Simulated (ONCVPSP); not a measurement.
# Pseudopotential generation, with input and output: Yb

System: ytterbium (Yb, Z = 70), core [Kr] 4d10, reference valence 4f14 5s2 5p6 6s1 6p1, valence charge 24.
Method: ONCV potential, LDA (Perdew-Zunger), fully relativistic, made with ONCVPSP 4.0.1.

## Input
```
# ATOM AND REFERENCE CONFIGURATION
# atsym  z   nc   nv     iexc    psfile
  Yb 70.00    9    5        3      upf
#
#   n    l    f
    1    0    2.00
    2    0    2.00
    2    1    6.00
    3    0    2.00
    3    1    6.00
    3    2   10.00
    4    0    2.00
    4    1    6.00
    4    2   10.00
    4    3   14.00
    5    0    2.00
    5    1    6.00
    6    0    1.00
    6    1    1.00
#
# PSEUDOPOTENTIAL AND OPTIMIZATION
# lmax
    3
#
#   l,   rc,      ep,       ncon, nbas, qcut
    0    1.65    0.00    4    7    9.00
    1    2.85    0.00    3    7    5.20
    2    2.45    0.21    4    8    3.30
    3    0.90    0.00    4    8   20.80
#
# LOCAL POTENTIAL
# lloc, lpopt,  rc(5),   dvloc0
    4    5    0.75    0.00
#
# VANDERBILT-KLEINMAN-BYLANDER PROJECTORs
# l, nproj, debl
    0    2    1.10
    1    2    0.80
    2    2    3.90
    3    1    0.60
#
# MODEL CORE CHARGE
# icmod, fcfact, rcfact
    3    2.75    1.70
#
# LOG DERIVATIVE ANALYSIS
# epsh1, epsh2, depsh
   -4.00    5.00    0.02
#
# OUTPUT GRID
# rlmax, drl
    6.00    0.01
#
# TEST CONFIGURATIONS
# ncnf
    4
# nvcnf
#   n    l    f
    5
    4    3   14.00
    5    0    2.00
    5    1    6.00
    6    0    2.00
    6    1    0.00
#
    5
    4    3   14.00
    5    0    2.00
    5    1    6.00
    6    0    1.00
    6    1    0.00
#
    5
    4    3   14.00
    5    0    2.00
    5    1    6.00
    6    0    0.00
    6    1    0.00
#
    5
    4    3   13.00
    5    0    2.00
    5    1    6.00
    6    0    0.00
    6    1    0.00
#
```

Launched with:
```bash
oncvpspr.x < Yb.dat > Yb.out
```

## The program's output (extracts)
```
ONCVPSP  (Optimized Norm-Conservinng Vanderbilt PSeudopotential)
relativistic version 4.0.1

#   n    l    f        energy (Ha)
    1    0    2.00    -2.2459933D+03
    2    0    2.00    -3.8038908D+02
    2    1    6.00    -3.2448711D+02    -3.6292467D+02
    3    0    2.00    -8.5760188D+01
    3    1    6.00    -6.9886410D+01    -7.8042383D+01
    3    2   10.00    -5.4931177D+01    -5.6714616D+01
    4    0    2.00    -1.6895765D+01
    4    1    6.00    -1.1920482D+01    -1.3774625D+01
    4    2   10.00    -6.4431463D+00    -6.7806525D+00
    4    3   14.00    -1.5593404D-01    -2.0445494D-01
    5    0    2.00    -2.0808535D+00
    5    1    6.00    -1.0092598D+00    -1.2354459D+00
    6    0    1.00    -1.8430888D-01
    6    1    1.00    -6.4994240D-02    -7.6487604D-02

Reference configufation results
  iterations    45
  all-electron total energy (Ha)   -1.40671989D+04

Begin loop to  construct optimized pseudo wave functions
and semi-local pseudopoentials for all angular momenta

Calculating optimized projector #   1

 for l=   0

    Fraction of norm inside rc  0.864282
    Optimizing pswf for qcut=   9.01 a_B^-1,  ecut=  40.61 Ha
    Residual kinetic energy error=  1.39D-07 Ha
 ERROR pspot:  first pseudo wave function has node,          program will stop
 ERROR pspot: try changing psp parameters for this l
```

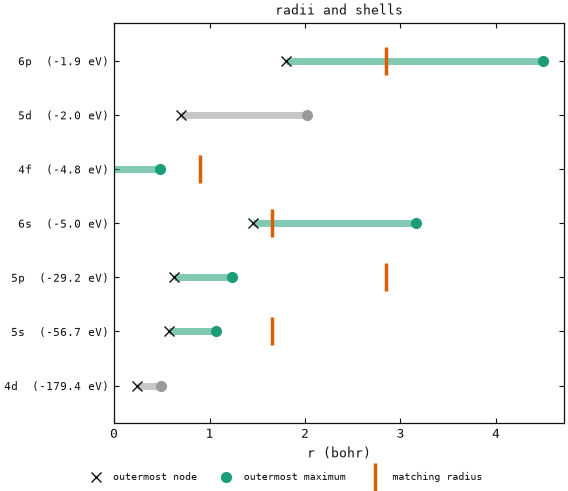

**Figure 1.** Outer shells of the all-electron reference atom: each bar runs from the outermost node (or the nucleus) to the outermost maximum of u(r); the tick is the radius chosen for the pseudo-wave. Shells without a tick have no pseudo-wave of their own. Levels, nodes and maxima are from ld1.x, scalar-relativistic.

- Radii against the shells: 5s: 1.65 bohr, outside the maximum; 5p: 2.85 bohr, outside the maximum; 6s: 1.65 bohr, between node and maximum; 4f: 0.90 bohr, outside the maximum; 6p: 2.85 bohr, between node and maximum.

## What the run reported

```tsv
quantity	value
outcome	ended with an error
hardware	1 CPU thread, shared host
```

## Diagnosis

The generator stopped with the message “ERROR pspot: first pseudo wave function has node, program will stop”. In words: the optimised pseudo-wave of the first projector has a node, so the radial equation cannot be inverted for a potential. It was at work on the s channel when it stopped.

The ONCVPSP run behind this lasted 0.37 s of wall time on one thread (processor not recorded).
